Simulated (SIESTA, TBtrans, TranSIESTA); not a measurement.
# Transport through N2 in line between two B chains (relaxed at zero bias, lead layers held), part 2 of 5

How does N2 in line between two B chains (relaxed at zero bias, lead layers held) carry current as the voltage rises? The current runs along the third cell vector; the first and last atoms are layers of the leads.

SIESTA 5.4.2, TranSIESTA 5.4.2 and TBtrans 5.4.2; PBEsol, numerical atomic orbitals (DZP), PseudoDojo norm-conserving files converted to PSML; Green functions with half-infinite leads (the session's first sound run).

So far. Step 2 (Relaxation with the leads held): The path lists 8 of the run's 9 geometries; the energy of the last one is missing from the table. From the first geometry to the last the energy changes by -0.572 eV. Step 3 (One principal layer of the lead): SIESTA lists orbital radii in bohr. The longest on the lead's atoms, 6.37 bohr, is 3.37 Å, so two such orbitals overlap up to 6.74 Å; the nearest atoms of layers two apart are 9.30 Å apart.

## 4. Self-consistent junction, 0 V

This step: PBEsol, numerical atomic orbitals (DZP), PseudoDojo norm-conserving files converted to PSML; open system by non-equilibrium Green functions (TranSIESTA 5.4.2).

System of this step: N2 in line between two B chains as built, then relaxed. The cell holds 16 atoms: 14 B and 2 N. Cell: a = 9.000 Å, b = 9.000 Å, c = 23.980 Å, α = 90.0°, β = 90.0°, γ = 90.0°. Regions: left electrode layer, 5 atoms (5 B); scattering region, 6 atoms (4 B and 2 N); right electrode layer, 5 atoms (5 B). Vacuum lies along a and b. The structure's axis is c.

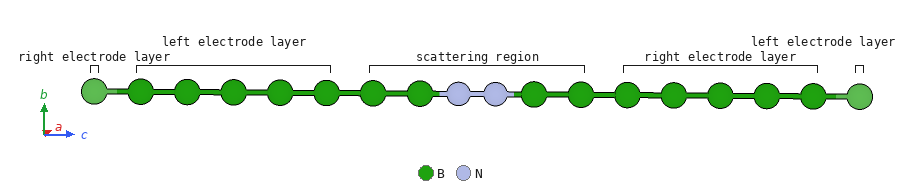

The cell of this step (boron green, nitrogen light blue). Some periodic images of atoms are drawn too.

Now the junction itself. A periodic cycle gives a start, then the density is found from Green functions with open boundaries, summed on a complex contour that starts below the deepest valence shell.

Input file DEV.fdf:

```
SystemLabel DEV
NumberOfAtoms 16
NumberOfSpecies 2
%block ChemicalSpeciesLabel
  1 5 B
  2 7 N
%endblock ChemicalSpeciesLabel
LatticeConstant 1.0 Ang
%block LatticeVectors
  9.000000 0.000000 0.000000
  0.000000 9.000000 0.000000
  0.000000 0.000000 23.980000
%endblock LatticeVectors
AtomicCoordinatesFormat Ang
%block AtomicCoordinatesAndAtomicSpecies
  4.500000 4.500000 0.775000 1
  4.500000 4.500000 2.325000 1
  4.500000 4.500000 3.875000 1
  4.500000 4.500000 5.425000 1
  4.500000 4.500000 6.975000 1
  4.500000 4.500000 8.522176 1
  4.500000 4.500000 10.090143 1
  4.500000 4.500000 11.373360 2
  4.500000 4.500000 12.606649 2
  4.500000 4.500000 13.889846 1
  4.500000 4.500000 15.457827 1
  4.500000 4.500000 17.005000 1
  4.500000 4.500000 18.555000 1
  4.500000 4.500000 20.105000 1
  4.500000 4.500000 21.655000 1
  4.500000 4.500000 23.205000 1
%endblock AtomicCoordinatesAndAtomicSpecies
XC.Functional GGA
XC.Authors PBEsol
PAO.BasisSize DZP
PAO.EnergyShift 0.01 Ry
PAO.SplitNorm 0.15
Mesh.Cutoff 300 Ry
ElectronicTemperature 300 K
Spin non-polarized
MaxSCFIterations 200
SCF.MustConverge true
SCF.DM.Tolerance 0.002
SCF.H.Tolerance 0.03 eV
TS.SCF.DM.Tolerance 0.0001
TS.SCF.H.Tolerance 2.205e-04 Ry
SCF.Mixer.Method Pulay
SCF.Mixer.Weight 0.1
SCF.Mixer.History 10
WriteMullikenPop 1
%block kgrid.MonkhorstPack
  1 0 0 0.0
  0 1 0 0.0
  0 0 7 0.0
%endblock kgrid.MonkhorstPack
%block TS.Elecs
  Left
  Right
%endblock TS.Elecs
%block TS.Elec.Left
  HS ELEC.TSHS
  DM-init bulk
  chemical-potential Left
  semi-inf-direction -A3
  electrode-position 1
  bulk true
  Eta 0.0001 eV
  Out-of-core true
  tbt.Out-of-core false
%endblock TS.Elec.Left
%block TS.Elec.Right
  HS ELEC.TSHS
  DM-init bulk
  chemical-potential Right
  semi-inf-direction +A3
  electrode-position end -1
  bulk true
  Eta 0.0001 eV
  Out-of-core true
  tbt.Out-of-core false
%endblock TS.Elec.Right
%block TS.ChemPots
  Left
  Right
%endblock TS.ChemPots
%block TS.ChemPot.Left
  mu V/2
  contour.eq
    begin
      C-Left
      T-Left
    end
%endblock TS.ChemPot.Left
%block TS.Contour.C-Left
  part circle
  from -40.0 eV + V/2 to -10 kT + V/2
  points 25
  method g-legendre
%endblock TS.Contour.C-Left
%block TS.Contour.T-Left
  part tail
  from prev to inf
  points 10
  method g-fermi
%endblock TS.Contour.T-Left
%block TS.ChemPot.Right
  mu -V/2
  contour.eq
    begin
      C-Right
      T-Right
    end
%endblock TS.ChemPot.Right
%block TS.Contour.C-Right
  part circle
  from -40.0 eV - V/2 to -10 kT - V/2
  points 25
  method g-legendre
%endblock TS.Contour.C-Right
%block TS.Contour.T-Right
  part tail
  from prev to inf
  points 10
  method g-fermi
%endblock TS.Contour.T-Right
TS.Elecs.Neglect.Principal true
TS.Contours.Eq.Pole 2.5 eV
%block TS.Contours.nEq
  neq
%endblock TS.Contours.nEq
%block TS.Contour.nEq.neq
  part line
  from -|V|/2 - 5 kT to |V|/2 + 5 kT
  delta 0.02 eV
  method mid-rule
%endblock TS.Contour.nEq.neq
SaveElectrostaticPotential true
DM.UseSaveDM true
SolutionMethod transiesta
TS.Voltage 0 eV
TS.SCF.dQ.Converge false
TS.Contours.nEq.Eta 0.005 eV
```

The run is started by

```console
OMP_NUM_THREADS=1 mpirun -n 2 siesta DEV.fdf > main.scf0.out
```

Log:

```text
[set-up: chosen lines alone; mixer, timer, moment and ruler lines and repeats of a warning are left out throughout]
                           *  WELCOME TO SIESTA  *
reinit: Reading from file DEV.fdf
reinit: System Label: DEV
# WARNING: This information might be incomplete!
siesta: System type = chain
initatomlists: Number of atoms, orbitals, and projectors:     16   208   128
redata: Spin configuration                          = none
redata: Mesh Cutoff                                 =   300.0000 Ry
redata: Max. number of SCF Iter                     =      200
Total number of electrons:    52.000000
siesta: k-grid: Number of k-points = 4
ts: Voltage                                         =    0.0000 Volts
ts: Electronic temperature                          =  300.000000 K
ts: Solution method                                 =    BTD
ts:           >> Electrodes <<
ts: >> Left
ts:   Semi-infinite direction for electrode         = negative wrt. E3
ts:   Chemical shift                                =    0.000000 eV
ts:   Electronic temperature                        =  300.000000 K
ts:   Bulk H, S in electrode region                 =    T
ts: >> Right
ts:   Semi-infinite direction for electrode         = positive wrt. E3
ts:   Chemical shift                                =    0.000000 eV
ts:   Electronic temperature                        =  300.000000 K
ts:   Bulk H, S in electrode region                 =    T
ts:            >> Residual contour <<
ts:    Number of poles                              =   16
ts:          >> Equilibrium contour <<
 Left principal cell is perfect!
 Right principal cell is perfect!
Attempting to read DM, EDM from TSDE file... Failed...
Attempting to read DM from file... Failed...
transiesta: Initialization run using siesta
InitMesh: MESH = 96 x 96 x 250 = 2304000
InitMesh: Mesh cutoff (required, used) =   300.000   300.389 Ry
[...]
iscf     Eharris(eV)        E_KS(eV)     FreeEng(eV)     dDmax    Ef(eV) dHmax(eV)
   scf:    1    -1652.670965    -1645.317069    -1645.317753  1.947156 -6.703616  6.478208
   scf:    2    -1644.702854    -1647.510909    -1647.513436  0.041682 -6.689580  7.138392
   scf:    3    -1649.195316    -1648.704555    -1648.708376  0.012554 -6.540999  3.834816
   scf:    4    -1649.528955    -1649.293671    -1649.301283  0.030007 -6.175102  3.818948
   scf:    5    -1649.768671    -1649.888180    -1649.892110  0.048747 -5.496158  1.217736
   scf:    6    -1650.023122    -1650.009271    -1650.015307  0.009762 -5.513585  0.181768
   scf:    7    -1650.012231    -1650.012793    -1650.019443  0.002875 -5.506436  0.164752
   scf:    8    -1650.016574    -1650.014960    -1650.021396  0.000792 -5.513333  0.100830
   scf:    9    -1650.015659    -1650.015948    -1650.022134  0.001203 -5.522615  0.093625
   scf:   10    -1650.012302    -1650.014605    -1650.020597  0.001498 -5.534235  0.195890
   scf:   11    -1650.015560    -1650.016420    -1650.022737  0.001674 -5.546404  0.049016
   scf:   12    -1650.015927    -1650.016281    -1650.022686  0.000507 -5.547270  0.040852
   scf:   13    -1650.016563    -1650.016489    -1650.022803  0.000349 -5.551446  0.023480
SCF Convergence by DM+H criterion
max |DM_out - DM_in|         :     0.0003486033
max |H_out - H_in|      (eV) :     0.0234804572
SCF cycle converged after 13 iterations
[...]
*  WELCOME TO TRANSIESTA  *
[...]
transiesta: Initializing bulk DM in electrodes.
[...]
transiesta: Charge distribution, target =     52.00000
Total charge                  [Q]  :     51.83205
Device                        [D]  :     20.26730
Left                          [E1] :    13.66289
Left                 / device [C1] :     1.45094
Right                         [E2] :    13.66289
Right                / device [C2] :     1.45093
Other                         [O]  :      1.33711
Excess charge                [dQ]  : -1.67947E-01
ts-q:         D        E1        C1        E2        C2         dQ
ts-q:    20.743    13.663     1.245    13.663     1.246 -0.103E+00
[...]
iscf     Eharris(eV)        E_KS(eV)     FreeEng(eV)     dDmax    Ef(eV) dHmax(eV)
ts-scf:    1    -2163.146199    -2164.084025    -2164.084025  0.212880 -5.551446  1.209809
ts-q:    20.401    13.663     1.381    13.663     1.380 -0.175E+00
ts-scf:    2    -2166.173544    -2165.239206    -2165.239206  0.148821 -5.551446  0.593458
ts-q:    20.500    13.663     1.437    13.663     1.438  0.372E-01
ts-scf:    3    -2169.562645    -2167.426221    -2167.426221  0.060555 -5.551446  0.618985
ts-q:    20.375    13.663     1.426    13.663     1.426 -0.110E+00
ts-scf:    4    -2164.667960    -2166.086257    -2166.086257  0.041683 -5.551446  0.295620
ts-q:    20.388    13.663     1.446    13.663     1.447 -0.565E-01
ts-scf:    5    -2166.977656    -2166.528575    -2166.528575  0.023674 -5.551446  0.047316
ts-q:    20.380    13.663     1.454    13.663     1.450 -0.530E-01
ts-scf:    6    -2166.500627    -2166.514605    -2166.514605  0.012461 -5.551446  0.060874
ts-q:    20.379    13.663     1.453    13.663     1.453 -0.521E-01
ts-scf:    7    -2166.511750    -2166.513219    -2166.513219  0.004130 -5.551446  0.037009
ts-q:    20.390    13.663     1.454    13.663     1.454 -0.400E-01
ts-scf:    8    -2166.702501    -2166.607048    -2166.607048  0.002895 -5.551446  0.090012
ts-q:    20.344    13.663     1.454    13.663     1.454 -0.851E-01
ts-scf:    9    -2165.775441    -2166.199437    -2166.199437  0.013195 -5.551446  0.218106
ts-q:    20.384    13.663     1.454    13.663     1.454 -0.458E-01
ts-scf:   10    -2166.935523    -2166.565670    -2166.565670  0.012091 -5.551446  0.038408
ts-q:    20.371    13.663     1.452    13.663     1.452 -0.616E-01
ts-scf:   11    -2166.260334    -2166.414913    -2166.414913  0.004508 -5.551446  0.053387
ts-q:    20.375    13.663     1.453    13.663     1.453 -0.563E-01
ts-scf:   12    -2166.517874    -2166.465875    -2166.465875  0.001526 -5.551446  0.022174
ts-q:    20.378    13.663     1.453    13.663     1.453 -0.527E-01
ts-scf:   13    -2166.534533    -2166.499865    -2166.499865  0.001031 -5.551446  0.002073
ts-q:    20.379    13.663     1.453    13.663     1.453 -0.524E-01
ts-scf:   14    -2166.506014    -2166.502907    -2166.502907  0.000091 -5.551446  0.000068
SCF Convergence by DM+H criterion
max |DM_out - DM_in|         :     0.0000909436
max |H_out - H_in|      (eV) :     0.0000683742
     Q(TS) - Q(dev)          :    -0.0523958548
SCF cycle converged after 14 iterations
[...]
siesta: E_KS(eV) =            -1650.1074
[...]
Max    0.551162    constrained
[...]
Max    0.393310    constrained
[...]
transiesta: Charge distribution, target =     52.00000
Total charge                  [Q]  :     51.94760
Device                        [D]  :     20.37857
Left                          [E1] :    13.66289
Left                 / device [C1] :     1.45307
Right                         [E2] :    13.66289
Right                / device [C2] :     1.45307
Other                         [O]  :      1.33711
Excess charge                [dQ]  : -5.23959E-02
[...]
siesta: Final energy (eV):
siesta:  Band Struct. =    -568.444019
siesta:       Kinetic =    1064.759051
siesta:       Hartree =    1936.394062
siesta:         Edftu =       0.000000
siesta:       Eso     =       0.000000
siesta:    Ext. field =       0.000000
siesta:         Exch. =    -530.524520
siesta:         Corr. =     -59.819531
siesta:     Bulk bias =       0.000000
siesta:   Exch.-corr. =    -590.344052
siesta:  Ion-electron =   -4823.012758
siesta:       Ion-ion =     762.096330
siesta:       Ekinion =       0.000000
siesta: D3 dispersion =       0.000000
siesta:         Total =   -1650.107367
ts:         E-dN  =       0.000000
ts:     Band Stru =    -302.887684
ts:       Kinetic =     595.632933
ts:      Ion-elec =   -4870.282180
ts:         Total =   -2166.502907
siesta:         Fermi =      -5.551446
siesta: Atomic forces (eV/Ang):
siesta:      1    0.000000    0.000000    0.008115
siesta:      2   -0.000000    0.000000    0.022373
siesta:      3   -0.000000   -0.000000    0.027733
siesta:      4   -0.000000   -0.000000   -0.252635
siesta:      5   -0.000000    0.000000    0.551162
siesta:      6    0.000000   -0.000000   -0.393310
siesta:      7   -0.000000   -0.000000    0.184109
siesta:      8   -0.000000   -0.000000   -0.107399
siesta:      9    0.000000    0.000000    0.105966
siesta:     10   -0.000000    0.000000   -0.182281
siesta:     11    0.000000   -0.000000    0.392822
siesta:     12    0.000000   -0.000000   -0.551087
siesta:     13    0.000000    0.000000    0.252649
siesta:     14    0.000000   -0.000000   -0.027729
siesta:     15    0.000000   -0.000000   -0.022370
siesta:     16   -0.000000    0.000000   -0.008113
siesta: ----------------------------------------
siesta:    Tot   -0.000000   -0.000000    0.000004
[...]
WARNING: BASIS_ENTHALPY and BASIS_HARRIS_ENTHALPY files are deprecated. They will be removed in future releases.
[...]
Mulliken Atomic Populations:
Atom #   charge [q] valence [e]  Species
     1    -0.000000    3.000000  B
     2     0.000000    3.000000  B
     3    -0.000230    3.000230  B
     4    -0.007644    3.007644  B
     5    -0.050108    3.050108  B
     6    -0.037677    3.037677  B
     7    -0.353118    3.353118  B
     8     0.474974    4.525026  N
     9     0.474994    4.525006  N
    10    -0.353138    3.353138  B
    11    -0.037674    3.037674  B
    12    -0.050108    3.050108  B
    13    -0.007643    3.007643  B
    14    -0.000230    3.000230  B
    15     0.000000    3.000000  B
    16     0.000000    3.000000  B
--------------------
 Total     0.052396
[...]
dhscf: Vacuum level (max, mean) =   -0.148246   -0.279813 eV
[...]
Job completed
Job completed
```

It took 39 s on 2 MPI ranks of Arm Neoverse V1, shared host; peak memory 0.71 GiB.

Numbers from this step:

```yaml
orbitals: 208
excess_charge_of_the_open_region: -0.0524 e
```

The open region is not held to a fixed charge; it ends 0.052 electron under neutrality, which can shift levels.

## 5. T(E) at 0 V

This step: PBEsol, numerical atomic orbitals (DZP), PseudoDojo norm-conserving files converted to PSML; open system by non-equilibrium Green functions (TBtrans 5.4.2).

T(E) comes from the Green function of the saved Hamiltonian with both leads attached, energy by energy.

Input file TBT.fdf:

```
TS.Voltage 0 eV
%block TBT.k
  1 0 0 0.0
  0 1 0 0.0
  0 0 1 0.0
%endblock TBT.k
%block TBT.Contour.line
  from -2.0125 eV to 2.0125 eV
  delta 0.025 eV
  method mid-rule
%endblock TBT.Contour.line
TBT.T.Bulk true
TBT.DOS.Gf true
TBT.T.Eig 3
TBT.Elecs.Eta 0.0001 eV
TBT.DOS.A true
TBT.Current.Orb true
%include DEV.fdf
```

The run is started by

```console
OMP_NUM_THREADS=1 mpirun -n 2 tbtrans TBT.fdf > main.tbt0.out
```

Log:

```text
[set-up: chosen lines alone; mixer, timer, moment and ruler lines and repeats of a warning are left out throughout]
                           *  WELCOME TO TBtrans  *
reinit: Reading from file TBT.fdf
reinit: System Label: DEV
tbt: Number of transport k-points = 1
tbt: Electronic temperature (reference)             =  300.0000 K
tbt: No applied bias
tbt:           >> Electrodes <<
tbt: >> Left
tbt:   Chemical shift                               =    0.000000 eV
tbt:   Electronic temperature                       =  300.000000 K
tbt:   Electrode self-energy imaginary Eta          =  0.1000E-03 eV
tbt: >> Right
tbt:   Chemical shift                               =    0.000000 eV
tbt:   Electronic temperature                       =  300.000000 K
tbt:   Electrode self-energy imaginary Eta          =  0.1000E-03 eV
ts:              >> TBtrans contour <<
 Left principal cell is perfect!
 Right principal cell is perfect!
Region (6): [A]-device
  [ 6 -- 11 ]
  [ 1 -- 5 ]
  [ 6 -- 10 ]
  [ 12 -- 16 ]
  [ 7 -- 11 ]
Region (2): [TRI] device region
tbt: [memory] sum of electrode and sparse: 0.991 MB
tbt: Estimated file size of DEV.TBT.nc: 3.871 MB
[...]
Currents (ensure entire Fermi function window):
Left -> Right, V [V] / I [A]:  0.00000     V /  0.00000     A
Left -> Right, V [V] / P [W]:  0.00000     V /  0.00000     W
```

Wall time 3 s (2 MPI ranks); peak memory 0.18 GiB.

Numbers from this step:

- transmission at the Fermi level: 1.246
- open channels of the lead: 1.999
- conductance: 1.246 G₀
- thermopower: -0.1322 μV/K

One spin; set to 0 where a lead has no channel. The transmission by energy, zero at the Fermi level:

```
energy (eV)  transmission
     -2.000             0
     -1.800             0
     -1.600             0
     -1.400             0
     -1.200             0
     -1.000             0
     -0.800         0.601
     -0.600         0.999
     -0.400          1.16
     -0.200          1.23
      0.000          1.25
      0.025          1.25
      0.200          1.24
      0.400          1.22
      0.600          1.20
      0.800          1.18
      1.000          1.15
      1.200          1.13
      1.400          1.12
      1.600          1.11
      1.800          1.10
      2.000          1.10
```

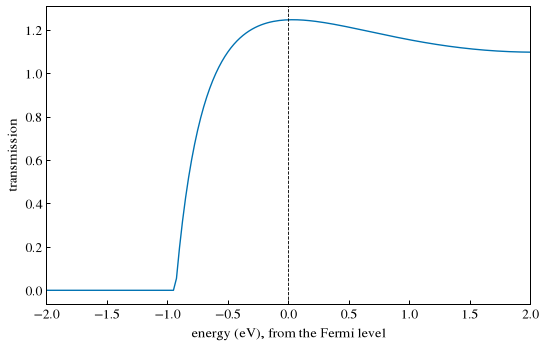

Transmission against energy.

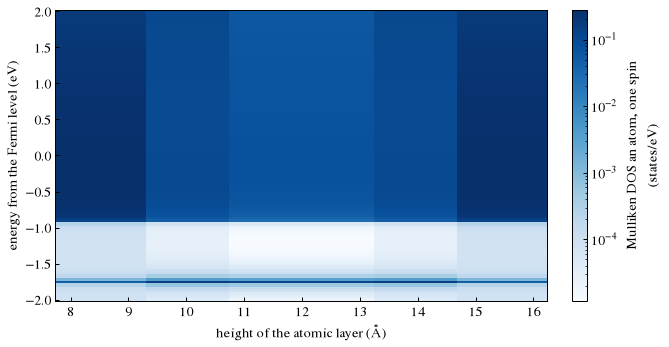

Mulliken DOS an atom, one spin over height of the atomic layer and energy from the Fermi level.

One spin. Table of open channels of the lead by energy, zero at the Fermi level:

```
energy (eV)  open channels of the lead
     -1.000                     1.7e-7
     -0.500                       2.00
      0.000                       2.00
      0.500                       2.00
      1.000                       2.00
      1.500                       2.00
      2.000                       2.00
```

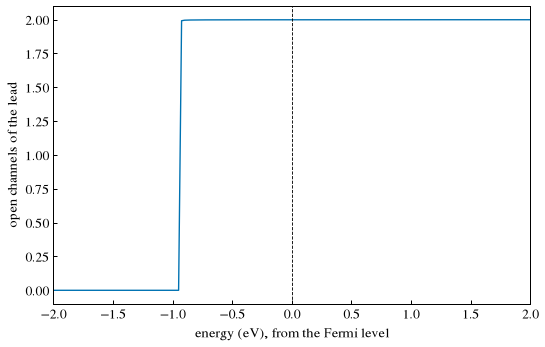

Open channels of the lead against energy.

The density of states, device has structure finer than the step of the table below, so its rows give means over 0.2 eV, whole bins alone (the curve runs from -2 to 2 eV). Peaks (eV: height): -1.75: 0.667, -0.28: 0.922.

One spin; device region. Density of states, device against energy, zero at the Fermi level; means over each step:

```
energy (eV)  density of states, device (states/eV)
       -1.8                                 0.0876
       -1.6                                 9.2e-4
       -1.4                                 2.8e-4
       -1.2                                 2.5e-4
       -1.0                                 0.0573
       -0.8                                  0.705
       -0.6                                  0.883
       -0.4                                  0.918
       -0.2                                  0.921
        0.0                                  0.913
        0.2                                  0.900
        0.4                                  0.883
        0.6                                  0.865
        0.8                                  0.845
        1.0                                  0.823
        1.2                                  0.800
        1.4                                  0.777
        1.6                                  0.753
        1.8                                  0.729
```

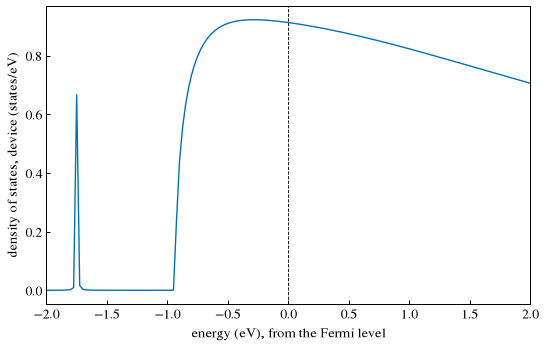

Density of states, device, plotted against energy.

Eigenchannel transmission against energy, zero at the Fermi level:

```
energy (eV)  channel 1 = channel 2  channel 3
     -2.000                6.2e-11    9.5e-12
     -1.800                 3.3e-9    9.7e-12
     -1.600                 1.2e-9    9.9e-12
     -1.400                7.6e-10    1.0e-11
     -1.200                 1.7e-9    1.0e-11
     -1.000                 2.3e-8    1.0e-11
     -0.800                  0.300    1.0e-11
     -0.600                  0.499    1.0e-11
     -0.400                  0.581    1.0e-11
     -0.200                  0.614    1.0e-11
      0.000                  0.623    1.0e-11
      0.200                  0.620    1.0e-11
      0.400                  0.612    1.0e-11
      0.600                  0.600    1.0e-11
      0.800                  0.588    1.0e-11
      1.000                  0.577    1.0e-11
      1.200                  0.567    1.0e-11
      1.400                  0.560    1.0e-11
      1.600                  0.554    1.0e-11
      1.800                  0.550    1.0e-11
      2.000                  0.549    1.0e-11
```

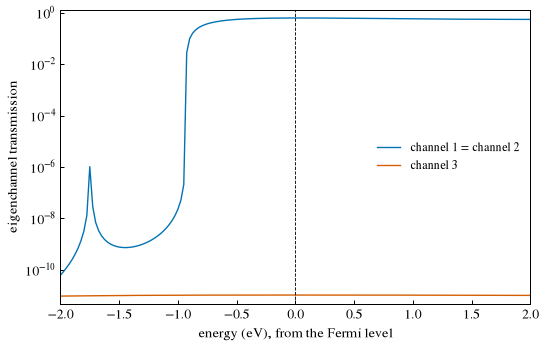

Eigenchannel transmission, plotted against energy.

The conductance is 1.25 G0. The largest eigenchannels at the Fermi level pass 0.62 and 0.62. By hand: With G0 = 2e²/h = 77.48 µS, G = 1.25 × 77.48 µS = 96.5 µS, a resistance of 10.4 kΩ. The shot noise follows from the channels: F = ΣT(1 − T)/ΣT = 0.470 / 1.25 = 0.38.

(Continued in part 3 of 5.)

[Logs are printed without paths, hosts, clocks, repeated set-up lines and the standing remarks that a program may print on its own settings, such as how far it seeks lower states.]

[Hosts, paths, dates, database ids (printed as entryN), source tags and the programs' standing remarks are cut or masked in the printed files.]

[The hand estimate by Mott's formula is printed only where it lies within 25 % of the full integral.]
